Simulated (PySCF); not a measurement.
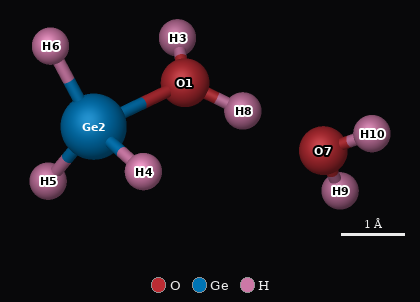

**Figure 1.** The structure (ball-and-stick view, seen at a tilt; atoms are numbered from 1 in the order of the input). Sticks mark near contacts.

## NMR shielding calculation of GeH₇O₂ (charge +1)

- system: GeH₇O₂, charge +1
- method: GIAO PBE0/pcSseg-2 NMR shielding, non-relativistic, gas phase (PySCF 2.14.0)

The geometry comes from this level: PBE0-D3(BJ)/def2-SVPD. Figures and captions count atoms from 1; the log counts them from 0 in places.

**Input file**
```
{"job": {"kind": "nmr", "xc": "PBE0", "basis": "pcSseg-2"}, "charge": 1, "multiplicity": 1, "parts": [{"atoms": "0-5", "charge": 0, "multiplicity": 1}, {"atoms": "6-9", "charge": 1, "multiplicity": 1}]}
O      0.502273    -1.142109     0.782983
Ge    -0.177954     0.187016    -0.440710
H      1.380280    -1.067778     1.176456
H     -1.657036    -0.163411    -0.364518
H      0.538523    -0.156716    -1.740803
H      0.271174     1.459242     0.264838
O     -0.561581    -3.350132     1.161665
H      0.074142    -2.072706     0.940359
H     -0.374525    -4.164539     0.682036
H     -1.121752    -3.562454     1.916428
```

The first line tells a small driver script what to run in PySCF; the rest is the geometry in Å.

Machine: 1 CPU thread, shared host.

Launch command:
```bash
OMP_NUM_THREADS=1 python <driver script> task.json out
```

**Log**
```
coarse grid: 35080 points
cycle   1  E = -2230.9740701478  dE = -4.143e-01  |g| = 1.258e+00  |ddm| = 1.886e+00
cycle   2  E = -2230.8604191773  dE =  1.137e-01  |g| = 1.552e+00  |ddm| = 8.018e-01
cycle   3  E = -2231.1038125217  dE = -2.434e-01  |g| = 1.175e-01  |ddm| = 5.138e-01
cycle   4  E = -2231.1055804680  dE = -1.768e-03  |g| = 6.472e-02  |ddm| = 6.833e-02
cycle   5  E = -2231.1061094536  dE = -5.290e-04  |g| = 4.319e-03  |ddm| = 2.185e-02
cycle   6  E = -2231.1061113627  dE = -1.909e-06  |g| = 3.001e-03  |ddm| = 3.045e-03
final grid: 73064 points
cycle   7  E = -2231.1061040736  dE =  1.358e-06  |g| = 4.372e-03  |ddm| = 2.667e-03
cycle   8  E = -2231.1061009168  dE =  3.157e-06  |g| = 6.414e-03  |ddm| = 3.494e-03
cycle   9  E = -2231.1061067134  dE = -5.797e-06  |g| = 2.185e-04  |ddm| = 2.098e-03
cycle  10  E = -2231.1061067202  dE = -6.770e-09  |g| = 1.542e-05  |ddm| = 8.251e-05
cycle  11  E = -2231.1061067202  dE = -4.638e-11  |g| = 3.767e-06  |ddm| = 1.386e-05
converged SCF energy = -2231.1061067202

GIAO shielding tensors (ppm)
atom      isotropic    diamagn.    paramagn.     s11        s22        s33       span
  0 O      313.234     385.889     -72.654    271.652    294.590    373.461    101.809
  1 Ge    1326.782    2755.227   -1428.445   1189.556   1248.267   1542.522    352.967
  2 H       27.876      28.993      -1.116     18.185     22.898     42.547     24.362
  3 H       25.216      27.674      -2.457     18.916     22.048     34.685     15.769
  4 H       25.162      27.394      -2.232     18.850     21.317     35.320     16.469
  5 H       25.187      27.526      -2.339     18.924     21.307     35.330     16.405
  6 O      308.664     386.593     -77.929    275.745    323.422    326.826     51.080
  7 H       16.521      20.766      -4.245     -1.258      2.390     48.431     49.689
  8 H       28.012      26.794       1.218     20.042     22.059     41.934     21.892
  9 H       27.981      26.901       1.080     20.006     22.028     41.908     21.902

== part 1 alone, relaxed ==
coarse grid: 22488 points
cycle   1  E = -2154.2248145341  dE = -6.748e-01  |g| = 1.255e+00  |ddm| = 1.613e+00
cycle   2  E = -2153.8806433104  dE =  3.442e-01  |g| = 1.868e+00  |ddm| = 1.255e+00
cycle   3  E = -2154.3533073660  dE = -4.727e-01  |g| = 2.844e-01  |ddm| = 1.021e+00
cycle   4  E = -2154.3670972747  dE = -1.379e-02  |g| = 1.013e-01  |ddm| = 1.542e-01
cycle   5  E = -2154.3679714911  dE = -8.742e-04  |g| = 1.018e-02  |ddm| = 3.291e-02
cycle   6  E = -2154.3679834415  dE = -1.195e-05  |g| = 1.719e-03  |ddm| = 6.150e-03
cycle   7  E = -2154.3679840255  dE = -5.840e-07  |g| = 2.205e-04  |ddm| = 1.425e-03
final grid: 45736 points
cycle   8  E = -2154.3679880590  dE = -3.140e-08  |g| = 2.810e-04  |ddm| = 6.112e-04
cycle   9  E = -2154.3679880417  dE =  1.737e-08  |g| = 4.505e-04  |ddm| = 3.185e-04
cycle  10  E = -2154.3679880726  dE = -3.091e-08  |g| = 3.397e-05  |ddm| = 1.872e-04
cycle  11  E = -2154.3679880728  dE = -2.738e-10  |g| = 1.119e-05  |ddm| = 3.008e-05
converged SCF energy = -2154.3679880728

GIAO shielding tensors (ppm)
atom      isotropic    diamagn.    paramagn.     s11        s22        s33       span
  0 O      341.202     381.144     -39.942    297.343    335.346    390.918     93.576
  1 Ge    1414.451    2754.059   -1339.609   1303.344   1307.441   1632.567    329.223
  2 H       31.889      31.232       0.658     22.229     26.860     46.580     24.351
  3 H       26.317      27.817      -1.500     20.414     22.103     36.434     16.019
  4 H       26.065      28.098      -2.033     19.960     21.879     36.355     16.394
  5 H       26.065      28.101      -2.036     19.960     21.879     36.355     16.395

== part 2 alone, relaxed ==
coarse grid: 2952 points
cycle   1  E = -76.6453412048  dE =  3.647e-01  |g| = 3.393e-01  |ddm| = 1.062e+00
cycle   2  E = -76.6472655724  dE = -1.924e-03  |g| = 3.288e-01  |ddm| = 2.385e-01
cycle   3  E = -76.6638324263  dE = -1.657e-02  |g| = 5.466e-02  |ddm| = 1.256e-01
cycle   4  E = -76.6643030121  dE = -4.706e-04  |g| = 5.255e-03  |ddm| = 1.794e-02
cycle   5  E = -76.6643063711  dE = -3.359e-06  |g| = 2.519e-04  |ddm| = 2.255e-03
final grid: 27328 points
cycle   6  E = -76.6578716788  dE = -3.965e-05  |g| = 1.270e-03  |ddm| = 9.488e-03
cycle   7  E = -76.6578717719  dE = -9.308e-08  |g| = 7.741e-04  |ddm| = 7.178e-04
cycle   8  E = -76.6578718401  dE = -6.822e-08  |g| = 3.720e-04  |ddm| = 3.300e-04
cycle   9  E = -76.6578718616  dE = -2.150e-08  |g| = 3.331e-05  |ddm| = 1.208e-04
cycle  10  E = -76.6578718618  dE = -1.670e-10  |g| = 2.307e-06  |ddm| = 2.055e-05
converged SCF energy = -76.6578718618

GIAO shielding tensors (ppm)
atom      isotropic    diamagn.    paramagn.     s11        s22        s33       span
  0 O      304.784     381.117     -76.333    272.633    320.858    320.861     48.228
  1 H       23.873      24.692      -0.819     16.596     17.172     37.850     21.254
  2 H       23.873      24.692      -0.819     16.596     17.172     37.850     21.254
  3 H       23.873      24.692      -0.819     16.596     17.173     37.850     21.254
```

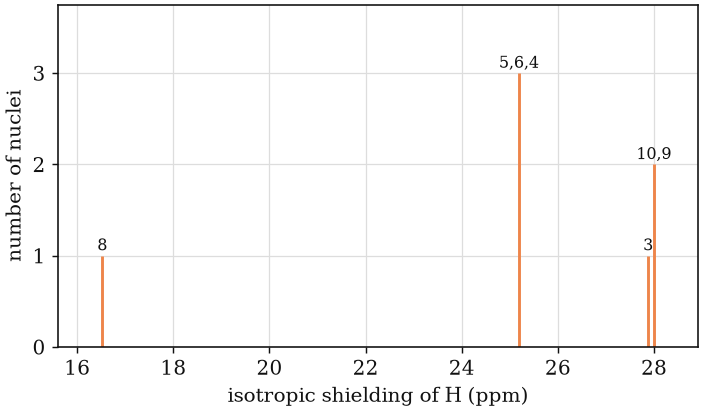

**Figure 2.** Isotropic shieldings of the hydrogen nuclei in this fixed geometry, labelled by atom number; shielding grows to the right, so chemical shift grows to the left. The least shielded is H8 (16.5 ppm), the most shielded H9 (28.0 ppm).

**Results in brief**

- outcome: converged
- total energy: −2231.106107 hartree
- HOMO: −14.52 eV
- LUMO: −5.57 eV
- isotropic shielding, O: 308.7 to 313.2 ppm
- isotropic shielding, Ge: 1326.8 ppm
- isotropic shielding, H: 16.5 to 28.0 ppm
- wall time: 31 s
- peak memory: 0.83 GiB

**Remarks**

Spin–orbit coupling is left out, which matters for the heavy atoms.

Hardware: one thread of Arm Neoverse V1. The machine was shared with other jobs.
